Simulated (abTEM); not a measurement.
# Rocking curve of the 110 reflection of ZnCu

ZnCu in the cubic space group Pm3̄m; a = 2.971 Å. A beam of 200 keV electrons is tilted in steps through the Bragg condition of 110 (1.0 on the axis, a tilt of 5.97 mrad), in a multislice simulation (abTEM) with the atoms at rest. It is also turned 55 mrad off the zone axis [001], so that at the Bragg condition 91 % or more of the intensity stays in the row of reflections through the direct beam and 110.

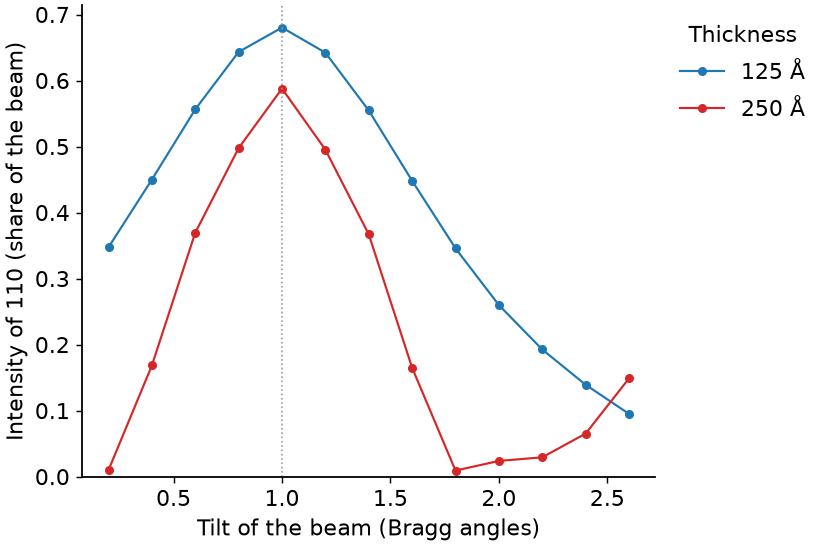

Behind 125 Å the curve is a single broad hump of 68 %. Behind 250 Å the highest value shown is 59 %, at the Bragg condition. Whether ZnCu takes this structure at room conditions isn't tested here.

Measured cost: 9.7 s on 1 thread of Arm Neoverse V2, shared host (abTEM, rocking curves, ZnCu).
